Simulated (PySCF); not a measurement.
## Electronic structure of C5H5Cl3OZr (Zr(C5H4OH)Cl3) in real space

```yaml
atoms:
  - { symbol: Zr, position_ang: [-0.0235, 0.2605, -1.3866] }
  - { symbol: C, position_ang: [0.3923, -0.9180, 0.8348] }
  - { symbol: O, position_ang: [0.9262, -2.1416, 0.8946] }
  - { symbol: C, position_ang: [1.1585, 0.2728, 0.8034] }
  - { symbol: C, position_ang: [0.2544, 1.3710, 0.7845] }
  - { symbol: C, position_ang: [-1.0614, 0.8582, 0.7642] }
  - { symbol: C, position_ang: [-0.9819, -0.5594, 0.7628] }
  - { symbol: H, position_ang: [0.3962, -2.7507, 0.3607] }
  - { symbol: H, position_ang: [2.2461, 0.3210, 0.8157] }
  - { symbol: H, position_ang: [0.5328, 2.4246, 0.7782] }
  - { symbol: H, position_ang: [-1.9793, 1.4424, 0.7306] }
  - { symbol: H, position_ang: [-1.8211, -1.2545, 0.7365] }
  - { symbol: Cl, position_ang: [1.8643, 1.2998, -2.3305] }
  - { symbol: Cl, position_ang: [-1.8919, 1.2963, -2.3773] }
  - { symbol: Cl, position_ang: [-0.0444, -1.9984, -2.1276] }
```

Geometry: PBE0-D3(BJ)/def2-SVP; core potentials replace the inner electrons of Zr.

The calculation used B3LYP/def2-SVPD, SCF density, gas phase, scalar-relativistic core potentials on the heavy atoms (PySCF).

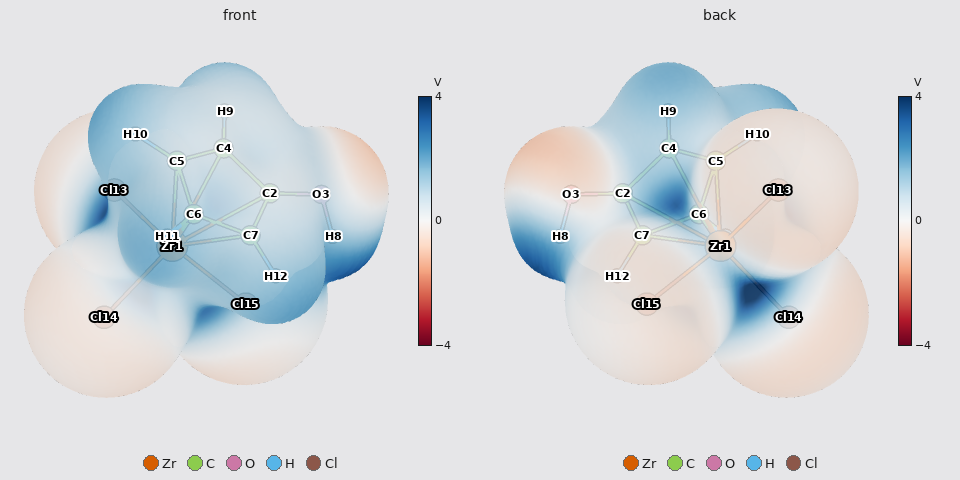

Figure 1. The electrostatic potential painted on the density surface at 0.004 e/bohr³, seen from the front and from behind; red is negative and blue positive.

Describe the electrostatic potential map.

The most negative region (about −0.9 V) lies over O3, the most positive (about +3.6 V) over Zr1 and H8.

What dipole moment does the calculation give?

Its dipole moment is 3.59 D.

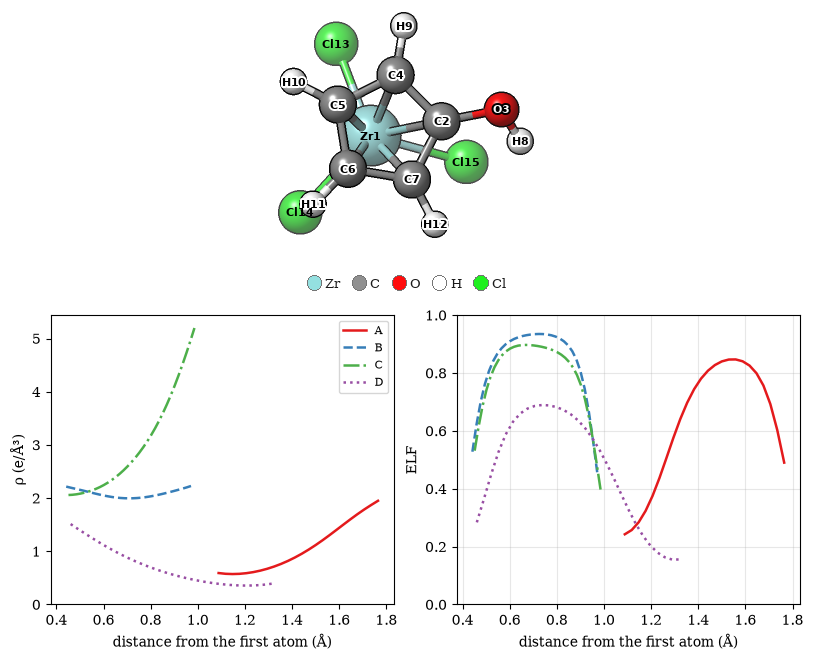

Figure 2. Electron density and electron localisation function along straight lines between neighbouring atoms. The curves leave out the atomic cores. The structure is drawn too.

Which curve belongs to which contact (C–C, C–O, C–Zr and Zr–Cl)? The first atom named is at distance zero.

Curve A: Zr–Cl (2.35 Å): ρ at the midpoint is about 0.58 e/Å³; the ELF peaks at about 0.85 in the valence shell of Cl, 0.8 Å from its nucleus, and is about 0.30 at the midpoint. Curve B: C–C (1.41 Å): the density is about 2 e/Å³ at the midpoint; the ELF peaks at about 0.95 between the atoms, as expected for a covalent bond. Curve C: C–O (1.34 Å): ρ is about 2.5 e/Å³ halfway; the ELF peaks at about 0.90 between the atoms (a polar covalent bond). Curve D: C–Zr (2.45 Å): ρ at the midpoint is about 0.36 e/Å³; the ELF peaks at about 0.70 in the valence shell of C, 0.7 Å from its nucleus, and is about 0.20 at the midpoint.

The TDDFT B3LYP/def2-SVPD run behind this (15 atoms in its input) took 15 min (wall time) on one thread of Intel Xeon at 2.5 GHz, with a peak memory of 1.5 GiB. The host was shared with other jobs, which can slow a run.
